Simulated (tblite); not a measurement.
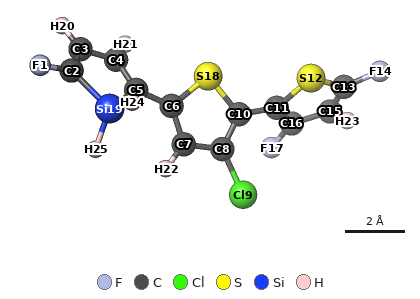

**Figure 1.** The starting structure (ball-and-stick view, seen at a tilt; atoms are numbered from 1 in the order of the input). Bond lengths as drawn: C–C 1.34 to 1.45 Å, C–Cl 1.72 Å, C–F 1.33 to 1.35 Å, C–H 1.07 to 1.09 Å, C–S 1.69 to 1.73 Å, C–Si 1.87 to 1.90 Å and H–Si 1.48 to 1.49 Å.

**Geometry relaxation, with input and output: C₁₂H₆ClF₃S₂Si (part 1 of 2)**

System: C₁₂H₆ClF₃S₂Si, SMILES FC1=CC=C(c2cc(Cl)c(-c3sc(F)cc3F)s2)[SiH2]1.
Method: GFN2-xTB geometry optimisation, gas phase (tblite 0.8.0).

Input file
```
{"job": {"xc": "GFN2-xTB", "basis": "xTB", "kind": "relax"}, "charge": 0, "multiplicity": 1}
F     -6.085200     1.323300     0.706900
C     -4.794600     1.150100     0.429900
C     -4.066900     1.959100    -0.348800
C     -2.677800     1.595500    -0.523300
C     -2.298800     0.473500     0.158300
C     -1.004500    -0.097100     0.152100
C     -0.622700    -1.426900     0.128400
C      0.795300    -1.617500     0.162600
Cl     1.474300    -3.199700     0.157200
C      1.476800    -0.431200     0.208200
C      2.902600    -0.232100     0.218600
S      3.688600     0.638900     1.479400
C      5.208100     0.389800     0.783900
F      6.363500     0.851000     1.295400
C      5.163600    -0.328400    -0.384900
C      3.828600    -0.686200    -0.680100
F      3.508900    -1.390600    -1.782500
S      0.404700     0.897700     0.210000
Si    -3.765100    -0.253500     1.123100
H     -4.485100     2.836400    -0.834700
H     -2.030800     2.192300    -1.139400
H     -1.333700    -2.245700     0.089700
H      6.040700    -0.589300    -0.963500
H     -3.556300    -0.195300     2.585900
H     -4.145100    -1.589700     0.593500
```

The first line tells a small driver script what to run in tblite; the rest is the geometry in Å.

Run on 1 CPU thread, shared host.

Launch command:
```bash
OMP_NUM_THREADS=1 python <driver script> task.json out
```

What the program printed
```
step      E/eV     max force
  0   -1514.28840    1.690
  1   -1514.39660    0.862
  2   -1514.42216    0.321
  3   -1514.43308    0.223
  4   -1514.44673    0.171
  5   -1514.45112    0.149
  6   -1514.45534    0.159
  7   -1514.45839    0.158
  8   -1514.46162    0.131
  9   -1514.46414    0.101
 10   -1514.46571    0.073
 11   -1514.46668    0.070
 12   -1514.46775    0.081
 13   -1514.46932    0.107
 14   -1514.47128    0.111
 15   -1514.47302    0.100
 16   -1514.47432    0.083
 17   -1514.47555    0.085
 18   -1514.47704    0.097
 19   -1514.47859    0.099
 20   -1514.47998    0.083
 21   -1514.48138    0.079
 22   -1514.48312    0.097
 23   -1514.48520    0.095
 24   -1514.48717    0.082
 25   -1514.48873    0.089
 26   -1514.49011    0.096
 27   -1514.49169    0.099
 28   -1514.49352    0.092
 29   -1514.49525    0.092
 30   -1514.49675    0.101
 31   -1514.49821    0.105
 32   -1514.49976    0.081
 33   -1514.50129    0.090
 34   -1514.50268    0.075
 35   -1514.50406    0.082
 36   -1514.50578    0.099
 37   -1514.50802    0.102
 38   -1514.51060    0.103
 39   -1514.51293    0.093
 40   -1514.51486    0.099
 41   -1514.51655    0.101
 42   -1514.51838    0.084
 43   -1514.52041    0.103
 44   -1514.52210    0.103
 45   -1514.52407    0.107
 46   -1514.52591    0.101
 47   -1514.52787    0.108
 48   -1514.53006    0.109
 49   -1514.53275    0.126
 50   -1514.53571    0.137
 51   -1514.53844    0.120
 52   -1514.53864    0.212
 53   -1514.54281    0.093
 54   -1514.54491    0.092
 55   -1514.54934    0.106
 56   -1514.55142    0.106
 57   -1514.55417    0.124
 58   -1514.55753    0.140
 59   -1514.56219    0.158
 60   -1514.56531    0.127
 61   -1514.56805    0.100
 62   -1514.56999    0.095
 63   -1514.57168    0.074
 64   -1514.57334    0.130
 65   -1514.57502    0.111
 66   -1514.57647    0.129
 67   -1514.57785    0.075
 68   -1514.57928    0.101
 69   -1514.58135    0.094
 70   -1514.58289    0.084
 71   -1514.58490    0.079
 72   -1514.58644    0.073
 73   -1514.58738    0.077
 74   -1514.58825    0.078
 75   -1514.58891    0.065
 76   -1514.58979    0.045
 77   -1514.59017    0.046
 78   -1514.59073    0.053
 79   -1514.59113    0.051
 80   -1514.59167    0.043
 81   -1514.59216    0.044
 82   -1514.59255    0.050
 83   -1514.59287    0.049
 84   -1514.59321    0.045
 85   -1514.59357    0.037
 86   -1514.59357    0.037
 87   -1514.59370    0.031
 88   -1514.59396    0.032
 89   -1514.59410    0.033
 90   -1514.59429    0.028
 91   -1514.59441    0.025
 92   -1514.59453    0.031
 93   -1514.59469    0.029
 94   -1514.59488    0.030
 95   -1514.59506    0.029
 96   -1514.59523    0.031
 97   -1514.59544    0.035
 98   -1514.59573    0.045
 99   -1514.59606    0.044
100   -1514.59634    0.032
101   -1514.59653    0.031
102   -1514.59668    0.027
103   -1514.59683    0.026
104   -1514.59696    0.027
105   -1514.59708    0.024
106   -1514.59720    0.027
107   -1514.59737    0.039
108   -1514.59761    0.039
109   -1514.59785    0.030
110   -1514.59804    0.030
111   -1514.59819    0.028
112   -1514.59836    0.033
113   -1514.59853    0.032
114   -1514.59868    0.022
115   -1514.59879    0.022
116   -1514.59888    0.025
117   -1514.59898    0.021
118   -1514.59908    0.022
119   -1514.59919    0.023
120   -1514.59929    0.023
121   -1514.59939    0.023
122   -1514.59949    0.028
123   -1514.59959    0.020
124   -1514.59966    0.017
125   -1514.59970    0.014
126   -1514.59973    0.016
127   -1514.59976    0.015
128   -1514.59980    0.015
129   -1514.59983    0.015
130   -1514.59986    0.011
131   -1514.59988    0.012
132   -1514.59991    0.012
133   -1514.59994    0.013
134   -1514.59998    0.013
135   -1514.60002    0.014
136   -1514.60006    0.013
137   -1514.60010    0.013
138   -1514.60013    0.015
139   -1514.60017    0.012
140   -1514.60020    0.014
141   -1514.60023    0.014
142   -1514.60025    0.010
143   -1514.60026    0.010
144   -1514.60028    0.008
145   -1514.60029    0.011
146   -1514.60031    0.011
147   -1514.60032    0.011
148   -1514.60034    0.010
149   -1514.60037    0.010
150   -1514.60038    0.009
151   -1514.60040    0.010
152   -1514.60042    0.014
153   -1514.60044    0.013
154   -1514.60046    0.010
155   -1514.60048    0.010
156   -1514.60051    0.012
157   -1514.60054    0.011
158   -1514.60057    0.010
159   -1514.60059    0.010
160   -1514.60061    0.009
161   -1514.60062    0.010
162   -1514.60064    0.011
163   -1514.60066    0.013
164   -1514.60069    0.011
165   -1514.60071    0.010
166   -1514.60073    0.010
167   -1514.60074    0.009
168   -1514.60076    0.009
169   -1514.60078    0.009
170   -1514.60080    0.009
171   -1514.60082    0.008
172   -1514.60083    0.009
173   -1514.60084    0.009
174   -1514.60085    0.007
175   -1514.60086    0.006
176   -1514.60087    0.007
177   -1514.60088    0.009
178   -1514.60089    0.007
179   -1514.60090    0.006
180   -1514.60091    0.005
181   -1514.60091    0.006
182   -1514.60092    0.007
183   -1514.60093    0.008
184   -1514.60095    0.007
185   -1514.60096    0.008
186   -1514.60097    0.007
187   -1514.60098    0.008
188   -1514.60100    0.010
189   -1514.60102    0.010
190   -1514.60104    0.011
191   -1514.60106    0.010
192   -1514.60109    0.011
193   -1514.60111    0.009
194   -1514.60112    0.006
195   -1514.60113    0.006
196   -1514.60114    0.006
197   -1514.60115    0.007
198   -1514.60116    0.006
199   -1514.60116    0.005
200   -1514.60117    0.005
201   -1514.60117    0.004
```

Trajectory as extended XYZ (Å, eV, eV/Å), 9 of the 12 frames kept, from step=0 to step=201
```
25
Properties=species:S:1:pos:R:3:forces:R:3 step=0 energy=-1514.28840
F    -6.0852    1.3233    0.7069   -0.5060   0.2880  -0.0530
C    -4.7946    1.1501    0.4299    0.2980  -0.1310   0.0670
C    -4.0669    1.9591   -0.3488   -0.2480   0.5830  -0.3540
C    -2.6778    1.5955   -0.5233   -0.2200  -0.7180   0.8310
C    -2.2988    0.4735    0.1583   -0.4430   0.4380  -0.4700
C    -1.0045   -0.0971    0.1521    0.7280  -0.9490  -0.0820
C    -0.6227   -1.4269    0.1284    0.1560   0.1020   0.1800
C     0.7953   -1.6175    0.1626   -1.3090  -0.1090  -0.1610
Cl    1.4743   -3.1997    0.1572    0.0820   0.3040   0.0100
C     1.4768   -0.4312    0.2082    0.4880  -0.5480  -0.0450
C     2.9026   -0.2321    0.2186    0.0340  -0.2590  -0.2680
S     3.6886    0.6389    1.4794   -0.4630   0.5930   0.9460
C     5.2081    0.3898    0.7839    1.1950  -0.4770  -1.0960
F     6.3635    0.8510    1.2954   -0.6190  -0.0200   0.0810
C     5.1636   -0.3284   -0.3849    0.1090   0.0610   0.3000
C     3.8286   -0.6862   -0.6801    0.3090  -0.1740  -0.3200
F     3.5089   -1.3906   -1.7825    0.0390   0.2050   0.3150
S     0.4047    0.8977    0.2100   -0.0670   1.0140  -0.0140
Si   -3.7651   -0.2535    1.1231    0.2740  -0.7650   0.1760
H    -4.4851    2.8364   -0.8347    0.1440  -0.1470   0.0390
H    -2.0308    2.1923   -1.1394    0.1150  -0.0010  -0.0580
H    -1.3337   -2.2457    0.0897    0.2800   0.2750   0.0160
H     6.0407   -0.5893   -0.9635   -0.3470   0.0500   0.1020
H    -3.5563   -0.1953    2.5859   -0.0820  -0.0220  -0.3550
H    -4.1451   -1.5897    0.5935    0.0540   0.4060   0.2140
25
Properties=species:S:1:pos:R:3:forces:R:3 step=18 energy=-1514.47704
F    -6.1216    1.3737    0.6670   -0.0510  -0.0360  -0.0090
C    -4.8188    1.1452    0.4258   -0.0220  -0.0120   0.0520
C    -4.0813    1.9663   -0.3342    0.0170   0.0110   0.0100
C    -2.6983    1.5790   -0.4624    0.0680  -0.0300   0.0250
C    -2.3158    0.4342    0.1476   -0.0270  -0.0670   0.0150
C    -0.9866   -0.0902    0.1406   -0.0080   0.0150  -0.0230
C    -0.6143   -1.4088    0.1464   -0.0170   0.0310  -0.0060
C     0.7806   -1.5881    0.1409   -0.0200  -0.0040   0.0230
Cl    1.5284   -3.1319    0.1600    0.0000   0.0020   0.0050
C     1.4918   -0.4138    0.1676   -0.0090   0.0010  -0.0040
C     2.9212   -0.2386    0.2061   -0.0050   0.0010   0.0060
S     3.7022    0.6624    1.4802    0.0530   0.0660  -0.0480
C     5.2472    0.3768    0.7548   -0.0310   0.0390   0.0030
F     6.3412    0.8918    1.3064   -0.0200  -0.0240   0.0210
C     5.1935   -0.3661   -0.3770    0.0170   0.0090   0.0090
C     3.8572   -0.7136   -0.6691    0.0090  -0.0330  -0.0120
F     3.5408   -1.4261   -1.7543   -0.0310  -0.0180  -0.0410
S     0.4133    0.9500    0.1490   -0.0310  -0.0380   0.0180
Si   -3.7919   -0.3072    1.0908    0.0250  -0.0230   0.0200
H    -4.4605    2.8489   -0.8209   -0.0140   0.0550  -0.0110
H    -2.0199    2.1823   -1.0445    0.0410   0.0650  -0.0300
H    -1.3242   -2.2150    0.1277    0.0460  -0.0170   0.0280
H     6.0334   -0.6386   -0.9856    0.0340  -0.0260   0.0130
H    -3.5789   -0.2350    2.5357   -0.0260  -0.0010  -0.0320
H    -4.2496   -1.6136    0.6275    0.0010   0.0350  -0.0300
25
Properties=species:S:1:pos:R:3:forces:R:3 step=54 energy=-1514.54491
F    -6.1667    1.2937    0.5287   -0.0350  -0.0030  -0.0020
C    -4.8440    1.1124    0.3734   -0.0310  -0.0280  -0.0030
C    -4.0457    2.0598   -0.1397    0.0120   0.0200  -0.0180
C    -2.6577    1.6872   -0.2263    0.0190  -0.0110   0.0610
C    -2.3149    0.4495    0.2101   -0.0320  -0.0530   0.0240
C    -0.9880   -0.0628    0.1827   -0.0130   0.0180  -0.0310
C    -0.5775   -1.3683    0.2936   -0.0410   0.0180  -0.0180
C     0.8134   -1.5229    0.1913   -0.0150   0.0290   0.0460
Cl    1.6047   -3.0351    0.3422   -0.0400  -0.0550   0.0280
C     1.4912   -0.3362    0.0305    0.0230   0.0260   0.0010
C     2.9114   -0.1397    0.0141    0.0260  -0.0020   0.0570
S     3.6627    1.0661    1.0291    0.0240   0.0120  -0.0040
C     5.2297    0.5069    0.5590   -0.0110   0.0030   0.0170
F     6.3124    1.0864    1.0682   -0.0150  -0.0020  -0.0480
C     5.2035   -0.5230   -0.3218    0.0210   0.0090  -0.0420
C     3.8709   -0.8766   -0.6254    0.0490   0.0010   0.0010
F     3.5822   -1.8299   -1.5169    0.0310  -0.0200  -0.0020
S     0.3832    0.9954   -0.0321    0.0200   0.0240   0.0100
Si   -3.8654   -0.4404    0.8562   -0.0020  -0.0780   0.0000
H    -4.3791    3.0272   -0.4769   -0.0420   0.0330   0.0000
H    -1.9397    2.3837   -0.6326    0.0330   0.0140  -0.0230
H    -1.2491   -2.1913    0.4425   -0.0570  -0.0210  -0.0080
H     6.0638   -1.0076   -0.7405    0.0340   0.0020  -0.0030
H    -3.8956   -0.6618    2.2980    0.0710   0.0380   0.0400
H    -4.2166   -1.6488    0.1186   -0.0280   0.0280  -0.0830
```

The GFN2-xTB geometry optimisation behind this (25 atoms in its input) took 4.6 s of wall time on one thread of Arm Neoverse V1. The machine was shared, so the time is rough.
